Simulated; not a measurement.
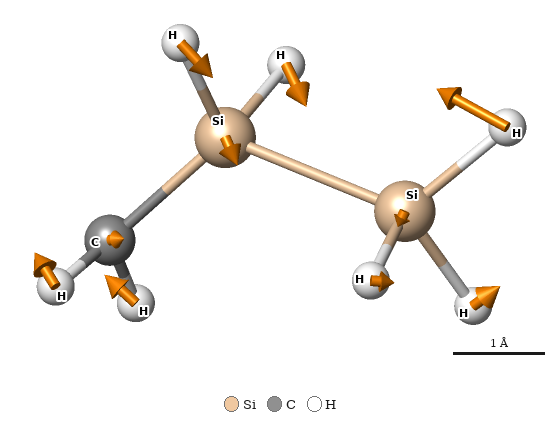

A relaxation of CH7Si2 (charge −1). The starting structure is drawn; orange arrows show the displacements, magnified 10 times. The two geometries are superimposed by the best rigid fit.

Style: ball-and-stick. Shown from a free direction.

Theory: RKS PBE0-D4/def2-TZVPD.

Input
```yaml
crystal:
  periodic: [false, false, false]
  atoms:
    - {symbol: Si, position_ang: [0.204402, 0.519947, -0.769568]}
    - {symbol: C, position_ang: [-1.515220, 0.974996, -1.004277]}
    - {symbol: Si, position_ang: [0.904513, -0.835067, 1.140966]}
    - {symbol: H, position_ang: [-2.215846, 0.150459, -1.246365]}
    - {symbol: H, position_ang: [-1.947181, 1.677505, -0.263236]}
    - {symbol: H, position_ang: [0.792351, -0.310442, -1.907498]}
    - {symbol: H, position_ang: [1.149229, 1.707672, -0.606671]}
    - {symbol: H, position_ang: [0.146717, -2.155421, 1.199859]}
    - {symbol: H, position_ang: [0.540358, -0.173872, 2.464494]}
    - {symbol: H, position_ang: [2.360153, -1.273431, 1.374763]}
basis:
  gaussian: {orbitals: def2-TZVPD}
total_charge: -1
hamiltonian: {xc: pbe0, dispersion: d4}
relax: {f_tol: 0.005, max_steps: 200}
```

Run as
```bash
dft run in.yaml --threads 2 --pin off --events-out ev --progress --plain --max-ram 4352MiB
```

What did the optimiser do to the structure, and how much energy did it gain?

Answer. The largest move after the best rigid fit is that of H10, 0.094 Å. By element the largest moves are H 0.094 Å, Si 0.035 Å, C 0.020 Å. Some distances before and after: Si1–Si3 2.445 → 2.417 Å, Si1–C2 1.794 → 1.771 Å, Si3–H10 1.538 → 1.517 Å, C2–H4 1.109 → 1.091 Å. Bond angles that change, for instance: Si1–Si3–H10 123.2° → 119.8°. After 5 geometry steps the energy has fallen by 0.033 eV. Largest force component: 0.38 eV/Å at the start, 0.0032 eV/Å at the end. Cost: 32 s on 2 threads of Arm Neoverse V2, with other jobs on the host.
